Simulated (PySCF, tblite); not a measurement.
# C4H12Si: changes of charge, electronic excitations

Wanted: changes of charge, electronic excitations for C4H12Si (`C[Si](C)(C)C`).

Computed with tblite 0.8.0 and PySCF 2.14.0 and routines of our own; the level stands in each step. Atoms count from 0.

### Step 1. The system as given

17 atoms, charge 0, multiplicity 1; geometry from: start built from the parent or by distance geometry.

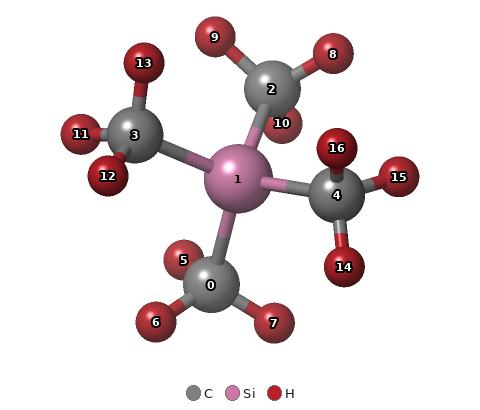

The starting geometry (carbon grey, silicon pink, hydrogen red).

### Step 2. Relaxing the molecule with GFN2-xTB

What the job is given:

```
{"job": {"kind": "relax", "xc": "GFN2-xTB", "basis": "xTB"}, "charge": 0, "multiplicity": 1}
C     -0.156600    -1.291500    -1.369700
Si     0.025600    -0.071800     0.027800
C     -0.071500     1.647000    -0.658500
C     -1.403400    -0.217600     1.188000
C      1.690800    -0.214200     0.869200
H     -0.832500    -0.773200    -2.125400
H     -0.684100    -2.200100    -0.995700
H      0.836400    -1.483300    -1.778200
H      0.725700     2.262000    -0.208700
H     -1.074000     2.103800    -0.368300
H     -0.009800     1.539100    -1.757700
H     -2.315900    -0.201200     0.548500
H     -1.454800    -1.149200     1.803700
H     -1.475800     0.676200     1.844400
H      2.112900    -1.215200     0.720100
H      2.372300     0.484300     0.332200
H      1.700700     0.128900     1.908400
```

Command:

```sh
$ OMP_NUM_THREADS=1 python redox_run.py task.json out
```

This one command runs all jobs of the session in turn.

The log of the run:

```text
step      E/eV     max force
  0    -445.29494    2.070
  1    -445.52609    0.853
  2    -445.61647    0.597
  3    -445.66902    0.500
  4    -445.73630    0.390
  5    -445.75816    0.366
  6    -445.78171    0.496
  7    -445.80210    0.387
  8    -445.81327    0.227
  9    -445.81754    0.122
 10    -445.81982    0.119
 11    -445.82212    0.123
 12    -445.82436    0.143
 13    -445.82664    0.138
 14    -445.82985    0.167
 15    -445.83515    0.261
 16    -445.84230    0.282
 17    -445.84940    0.199
 18    -445.85482    0.145
 19    -445.85792    0.166
 20    -445.85988    0.138
 21    -445.86097    0.062
 22    -445.86132    0.038
 23    -445.86155    0.042
 24    -445.86189    0.061
 25    -445.86239    0.063
 26    -445.86292    0.066
 27    -445.86329    0.040
 28    -445.86355    0.040
 29    -445.86389    0.055
 30    -445.86457    0.106
 31    -445.86590    0.170
 32    -445.86807    0.204
 33    -445.87072    0.167
 34    -445.87372    0.133
 35    -445.87649    0.143
 36    -445.87905    0.180
 37    -445.88141    0.172
 38    -445.88117    0.144
 39    -445.88290    0.045
 40    -445.88311    0.043
 41    -445.88374    0.074
 42    -445.88423    0.098
 43    -445.88532    0.103
 44    -445.88602    0.066
 45    -445.88658    0.046
 46    -445.88708    0.057
 47    -445.88767    0.073
 48    -445.88850    0.119
 49    -445.88946    0.106
 50    -445.89219    0.119
 51    -445.89455    0.157
 52    -445.89825    0.157
 53    -445.90060    0.094
 54    -445.90237    0.091
 55    -445.90326    0.063
 56    -445.90371    0.049
 57    -445.90422    0.049
 58    -445.90466    0.040
 59    -445.90511    0.041
 60    -445.90553    0.043
 61    -445.90588    0.036
 62    -445.90611    0.066
 63    -445.90645    0.039
 64    -445.90675    0.027
 65    -445.90701    0.025
 66    -445.90728    0.037
 67    -445.90750    0.035
 68    -445.90782    0.036
 69    -445.90820    0.041
 70    -445.90870    0.044
 71    -445.90820    0.093
 72    -445.90913    0.035
 73    -445.90922    0.024
 74    -445.90931    0.019
 75    -445.90934    0.015
 76    -445.90942    0.016
 77    -445.90944    0.012
 78    -445.90947    0.011
 79    -445.90951    0.015
 80    -445.90958    0.022
 81    -445.90965    0.019
 82    -445.90970    0.017
 83    -445.90975    0.015
 84    -445.90980    0.021
 85    -445.90990    0.030
 86    -445.91006    0.036
 87    -445.91031    0.043
 88    -445.91063    0.048
 89    -445.91088    0.088
 90    -445.91068    0.077
 91    -445.91130    0.043
 92    -445.91145    0.038
 93    -445.91174    0.040
 94    -445.91182    0.025
 95    -445.91200    0.016
 96    -445.91210    0.019
 97    -445.91216    0.019
 98    -445.91219    0.015
 99    -445.91222    0.011
100    -445.91224    0.011
101    -445.91227    0.012
102    -445.91229    0.014
103    -445.91231    0.009
```

Relaxation path: (not every step is listed)

| step | energy from step 0 (eV) | largest force (eV/Å) |
| --- | --- | --- |
| 0 | 0.0000 | 2.0704 |
| 1 | -0.2312 | 0.8527 |
| 2 | -0.3215 | 0.5974 |
| 3 | -0.3741 | 0.5001 |
| 4 | -0.4414 | 0.3897 |
| 5 | -0.4632 | 0.3662 |
| 6 | -0.4868 | 0.4961 |
| 7 | -0.5072 | 0.3866 |
| 8 | -0.5183 | 0.2271 |
| 17 | -0.5545 | 0.1991 |
| 26 | -0.5680 | 0.0656 |
| 35 | -0.5815 | 0.1429 |
| 44 | -0.5911 | 0.0659 |
| 53 | -0.6057 | 0.0943 |
| 62 | -0.6112 | 0.0661 |
| 71 | -0.6133 | 0.0934 |
| 80 | -0.6146 | 0.0215 |
| 89 | -0.6159 | 0.0885 |
| 98 | -0.6173 | 0.0151 |
| 99 | -0.6173 | 0.0112 |
| 100 | -0.6173 | 0.0114 |
| 101 | -0.6173 | 0.0122 |
| 102 | -0.6173 | 0.0145 |
| 103 | -0.6174 | 0.0087 |

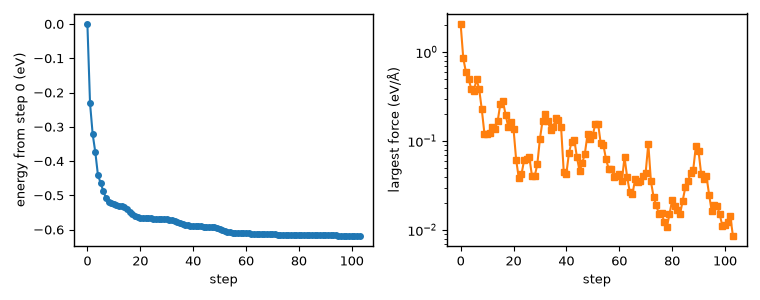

Energy and force, step by step.

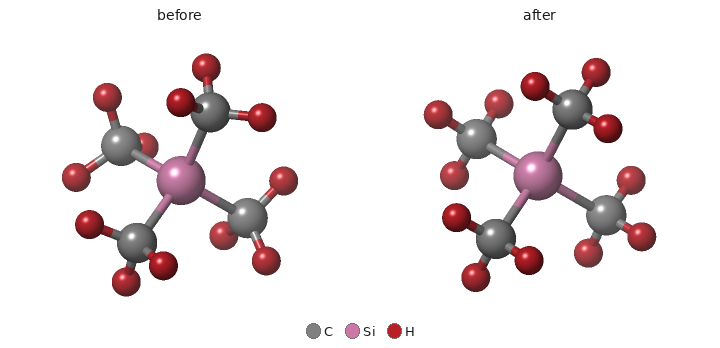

Before and after, at one scale.

Distances of close pairs at the start and the end, largest changes first:

| bond | before (Å) | after (Å) | change (Å) |
| --- | --- | --- | --- |
| Si1–C3 | 1.846 | 1.909 | +0.063 |
| Si1–C2 | 1.853 | 1.909 | +0.056 |
| C2–H9 | 1.139 | 1.086 | -0.053 |
| C0–H5 | 1.139 | 1.086 | -0.053 |
| C0–Si1 | 1.864 | 1.910 | +0.046 |
| Si1–C4 | 1.871 | 1.909 | +0.038 |
| C3–H12 | 1.118 | 1.086 | -0.032 |
| C0–H6 | 1.115 | 1.086 | -0.029 |

The final coordinates are the input of the step that follows.

### Step 3. Vibrational analysis with GFN2-xTB

What the job is given:

```
{"job": {"kind": "ir", "xc": "GFN2-xTB", "basis": "xTB"}, "charge": 0, "multiplicity": 1}
C     -0.201944    -1.269819    -1.418754
Si    -0.003580    -0.001821    -0.004717
C     -0.079099     1.771168    -0.708505
C     -1.405650    -0.229238     1.270756
C      1.682294    -0.268581     0.849495
H     -1.148805    -1.145675    -1.935828
H     -0.166777    -2.288500    -1.043844
H      0.588861    -1.165670    -2.155886
H      0.069844     2.511309     0.072350
H     -1.040839     1.974112    -1.170147
H      0.686537     1.933575    -1.461318
H     -2.381782    -0.088406     0.816542
H     -1.389211    -1.223453     1.706998
H     -1.318678     0.486261     2.083066
H      1.764712    -1.271426     1.257352
H      2.504243    -0.129071     0.153722
H      1.825877     0.429294     1.668898
```

The log of the run:

```text
mode    cm-1     km/mol
  1      88.6      0.00
  2     109.6      0.00
  3     112.3      0.00
  4     113.6      0.00
  5     155.7      0.00
  6     157.0      0.00
  7     201.5      7.16
  8     201.9      7.16
  9     202.4      7.18
 10     604.5      0.00
 11     728.5     11.15
 12     729.0     11.27
 13     730.1     11.01
 14     777.6      0.00
 15     777.8      0.01
 16     778.4      0.00
 17     803.5      0.00
 18     804.0      0.01
 19     877.0    278.18
 20     877.3    278.33
 21     877.7    278.08
 22    1374.8     14.97
 23    1375.0     14.81
 24    1375.2     14.84
 25    1379.8      0.03
 26    1486.9      0.00
 27    1487.2      0.00
 28    1487.6      0.00
 29    1490.4      0.00
 30    1490.8      0.00
 31    1495.4      0.22
 32    1495.7      0.22
 33    1496.0      0.24
 34    3037.2      3.81
 35    3038.1      1.59
 36    3038.7     18.88
 37    3039.0      6.46
 38    3039.3     20.57
 39    3040.2     25.10
 40    3040.9      5.76
 41    3041.3     10.06
 42    3042.5      4.59
 43    3047.2     93.60
 44    3048.1     93.07
 45    3048.4     90.19
ZPE 386.654  H(298)-E 414.825  G(298)-E 298.703 kJ/mol  S 389.48 J/(mol K)
```

The strongest bands and the atoms that carry them (share of the mass-weighted mode):

| cm⁻¹ | km/mol | atoms |
| --- | --- | --- |
| 877 | 278.2 | Si1 23 %, H8 10 % |
| 877 | 278.3 | Si1 23 %, H14 13 %, H12 12 %, H6 12 % |
| 878 | 278.1 | Si1 23 %, H10 12 %, H7 10 % |
| 3039 | 20.6 | H13 46 %, H7 18 %, H6 12 % |
| 3040 | 25.1 | H16 25 %, H12 21 %, H5 21 %, H10 14 % |
| 3047 | 93.6 | H13 23 %, H16 21 %, H8 13 %, H7 13 % |
| 3048 | 93.1 | H12 26 %, H10 18 %, H15 12 % |
| 3048 | 90.2 | H14 23 %, H11 20 %, H9 19 %, H5 12 % |

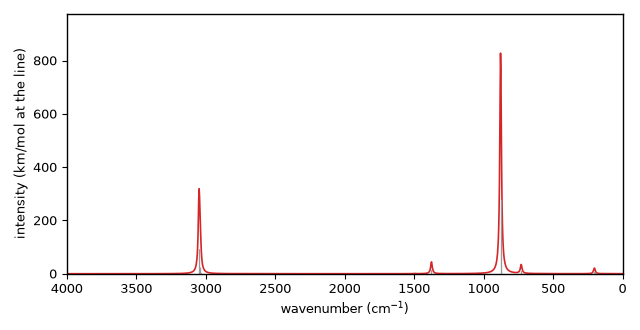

The infrared spectrum from these modes, unscaled. Lines are broadened to a width of 14 cm⁻¹ (Lorentzian).

### Step 4. Optimising the geometry at PBE0-D3(BJ)/def2-SVP

The job, as its differences from that of step 3:

```diff
@@ -1,2 +1,2 @@
-{"job": {"kind": "ir", "xc": "GFN2-xTB", "basis": "xTB"}, "charge": 0, "multiplicity": 1}
+{"job": {"xc": "PBE0", "basis": "def2-SVP", "d3": "d3bj", "grid": 1, "kind": "geom"}, "charge": 0, "multiplicity": 1}
 C     -0.201944    -1.269819    -1.418754
```

The log of the run:

```text
step   0  E = -448.66614441  max force = 0.016241
step   1  E = -448.66894767  max force = 0.001284
step   2  E = -448.66898209  max force = 0.000451
step   3  E = -448.66898742  max force = 0.000244
optimisation converged
```

Wall time 26 s (1 thread of Arm Neoverse V1, shared host).

Relaxation path:

| step | energy from step 0 (eV) | largest force component (eV/Å) |
| --- | --- | --- |
| 0 | 0.0000 | 0.8351 |
| 1 | -0.0763 | 0.0660 |
| 2 | -0.0772 | 0.0232 |
| 3 | -0.0774 | 0.0125 |

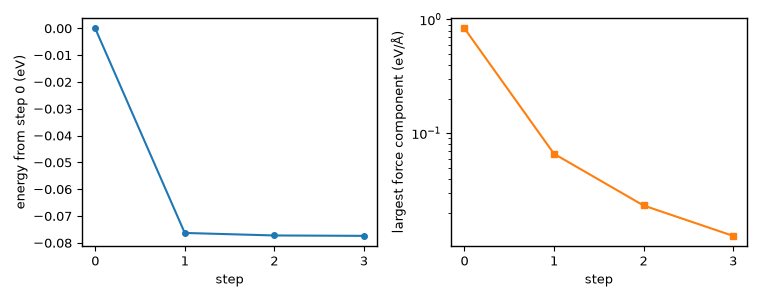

Energy and largest force along the relaxation.

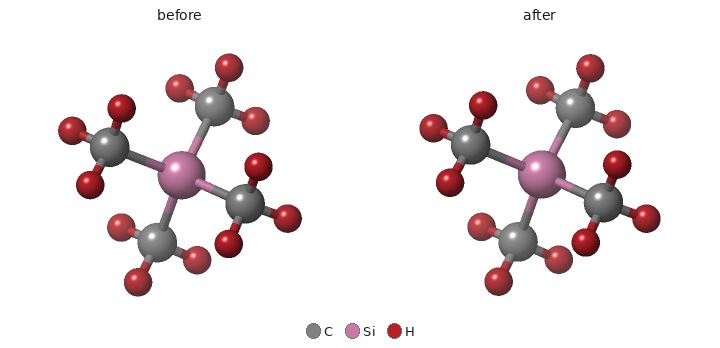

The geometry before (left) and after (right).

Distances of close pairs at the start and the end, largest changes first:

| bond | before (Å) | after (Å) | change (Å) |
| --- | --- | --- | --- |
| C0–Si1 | 1.910 | 1.884 | -0.025 |
| Si1–C2 | 1.909 | 1.884 | -0.025 |
| Si1–C3 | 1.909 | 1.884 | -0.025 |
| Si1–C4 | 1.909 | 1.884 | -0.025 |
| C4–H14 | 1.086 | 1.102 | +0.016 |
| C3–H11 | 1.086 | 1.102 | +0.016 |
| C4–H15 | 1.086 | 1.102 | +0.016 |
| C3–H12 | 1.086 | 1.102 | +0.016 |

The end geometry stands in the next job.

| at the end point | value |
| --- | --- |
| rotational constants (GHz, main isotopes) | 3.082, 3.081, 3.078 |
| dipole moment (D) | 0.00 |

### Step 5. Harmonic vibrations (C4H12Si): PBE0-D3(BJ)/def2-SVP

What the job is given:

```
{"job": {"xc": "PBE0", "basis": "def2-SVP", "d3": "d3bj", "grid": 2, "kind": "hessian"}, "charge": 0, "multiplicity": 1}
C     -0.182281    -1.232114    -1.414427
Si    -0.000580     0.000611    -0.001057
C     -0.044519     1.753662    -0.689529
C     -1.416610    -0.231200     1.220238
C      1.640265    -0.286115     0.879019
H     -1.140569    -1.093448    -1.939743
H     -0.149568    -2.268646    -1.043037
H      0.626343    -1.113539    -2.152936
H      0.092372     2.497821     0.111085
H     -1.008059     1.962243    -1.181020
H      0.752855     1.909184    -1.433420
H     -2.392659    -0.081422     0.732092
H     -1.407531    -1.244944     1.651103
H     -1.342279     0.487903     2.051455
H      1.698802    -1.306208     1.290511
H      2.487402    -0.153534     0.187386
H      1.773363     0.421541     1.712625
```

The log of the run:

```text
coarse grid: 13408 points
cycle   1  E = -448.5342298794  dE = -4.173e-02  |g| = 5.295e-01  |ddm| = 3.736e+00
cycle   2  E = -448.5224401759  dE =  1.179e-02  |g| = 5.686e-01  |ddm| = 1.101e+00
cycle   3  E = -448.6103907126  dE = -8.795e-02  |g| = 1.167e-02  |ddm| = 5.612e-01
cycle   4  E = -448.6104180193  dE = -2.731e-05  |g| = 7.968e-03  |ddm| = 3.074e-02
cycle   5  E = -448.6104371891  dE = -1.917e-05  |g| = 3.060e-04  |ddm| = 1.134e-02
cycle   6  E = -448.6104372200  dE = -3.085e-08  |g| = 4.128e-05  |ddm| = 6.608e-04
final grid: 121224 points
cycle   7  E = -448.6689724643  dE = -2.156e-05  |g| = 7.838e-03  |ddm| = 2.257e-02
cycle   8  E = -448.6689693702  dE =  3.094e-06  |g| = 8.618e-03  |ddm| = 1.521e-02
cycle   9  E = -448.6689889191  dE = -1.955e-05  |g| = 1.327e-04  |ddm| = 7.960e-03
cycle  10  E = -448.6689889229  dE = -3.800e-09  |g| = 7.461e-05  |ddm| = 3.070e-04
cycle  11  E = -448.6689889246  dE = -1.700e-09  |g| = 4.844e-06  |ddm| = 1.058e-04
cycle  12  E = -448.6689889246  dE = -8.185e-12  |g| = 1.972e-06  |ddm| = 8.152e-06
converged SCF energy = -448.6689889246

mode    cm-1
  1     143.5
  2     167.3
  3     167.6
  4     168.0
  5     183.7
  6     184.0
  7     228.7
  8     228.8
  9     228.9
 10     593.0
 11     667.3
 12     667.3
 13     667.4
 14     699.5
 15     699.9
 16     700.0
 17     817.3
 18     817.6
 19     876.5
 20     876.6
 21     876.6
 22    1257.7
 23    1257.8
 24    1257.9
 25    1269.5
 26    1423.0
 27    1423.0
 28    1423.1
 29    1427.4
 30    1427.4
 31    1442.7
 32    1442.8
 33    1442.8
 34    3051.5
 35    3051.6
 36    3051.7
 37    3053.1
 38    3154.8
 39    3154.9
 40    3155.5
 41    3155.6
 42    3155.7
 43    3156.7
 44    3156.9
 45    3157.1
ZPE 386.451  H(298)-E 413.507  G(298)-E 301.240 kJ/mol  S 376.55 J/(mol K)
```

Wall time 6.8 min (1 thread of Arm Neoverse V1, shared host); peak memory 1.9 GiB.

Zero-point energy 386.45 kJ/mol (xTB gave 386.65).

### Step 6. Single point (C4H12Si): wB97X-D3(BJ)/ma-def2-TZVP

Geometry: PBE0-D3(BJ)/def2-SVP.

The job, as its differences from that of step 5:

```diff
@@ -1,2 +1,2 @@
-{"job": {"xc": "PBE0", "basis": "def2-SVP", "d3": "d3bj", "grid": 2, "kind": "hessian"}, "charge": 0, "multiplicity": 1}
+{"job": {"kind": "sp", "xc": "wB97X", "basis": "ma-def2-TZVP", "d3": "d3bj", "grid": 2}, "charge": 0, "multiplicity": 1}
 C     -0.182281    -1.232114    -1.414427
```

The log of the run:

```text
coarse grid: 13408 points
cycle   1  E = -449.3772806482  dE =  1.369e-01  |g| = 3.380e-01  |ddm| = 2.765e+00
cycle   2  E = -449.3984045753  dE = -2.112e-02  |g| = 2.003e-01  |ddm| = 5.429e-01
cycle   3  E = -449.4075185112  dE = -9.114e-03  |g| = 2.619e-02  |ddm| = 1.365e-01
cycle   4  E = -449.4077687301  dE = -2.502e-04  |g| = 3.689e-03  |ddm| = 3.958e-02
cycle   5  E = -449.4077725639  dE = -3.834e-06  |g| = 1.235e-03  |ddm| = 8.691e-03
final grid: 121224 points
cycle   6  E = -449.3938091697  dE = -4.584e-05  |g| = 3.391e-03  |ddm| = 5.925e-02
cycle   7  E = -449.3938108806  dE = -1.711e-06  |g| = 2.117e-03  |ddm| = 5.353e-03
cycle   8  E = -449.3938118715  dE = -9.909e-07  |g| = 2.021e-04  |ddm| = 1.422e-03
cycle   9  E = -449.3938118887  dE = -1.713e-08  |g| = 6.260e-05  |ddm| = 5.516e-04
cycle  10  E = -449.3938118897  dE = -1.018e-09  |g| = 1.076e-05  |ddm| = 1.146e-04
converged SCF energy = -449.3938118897
```

Wall time 16 s (1 thread of Arm Neoverse V1, shared host).

(Part 1 of 3 ends here.)
